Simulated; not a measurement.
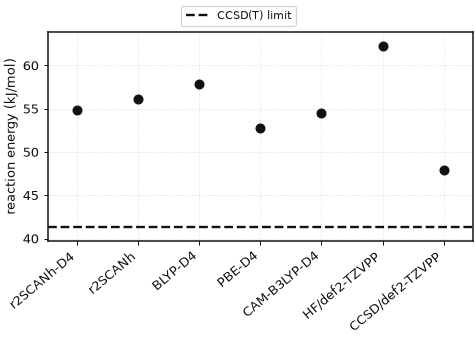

Electronic reaction energy of GaH₂S₂F ([F][Ga]([SH])[SH]) + NH₃ (N) → GaNH₄S₂ ([NH2][Ga]([SH])[SH]) + HF (F) (SMILES in brackets) at several levels (functionals in def2-TZVPP unless a basis is named), isolated molecules at PBE0-D4 triple-zeta geometries, minima by their frequencies, no zero-point or thermal terms. The line is frozen-core CCSD(T) at the basis limit (MP2 extrapolated from triple and quadruple zeta, plus CCSD(T) less MP2 in a smaller set). No dispersion term is added to r2SCANh. The distance of CCSD/def2-TZVPP to the limit includes basis error. The limit lies 5.5 kJ/mol from CCSD(T)/def2-TZVPP, so the line itself is uncertain by a part of that.

Which level comes closest to the line (CCSD(T) limit), and which misses most?

Closest CCSD/def2-TZVPP (47.9 kJ/mol), against 41.4 kJ/mol; farthest HF/def2-TZVPP (62.2 kJ/mol).

What range do the values span, the line included?

From 41.4 kJ/mol (CCSD(T) limit) to 62.2 kJ/mol (HF/def2-TZVPP).

Caveats: no scalar relativity up to krypton; outer-core shells are correlated without core-valence functions, which makes the correlated values less sure.
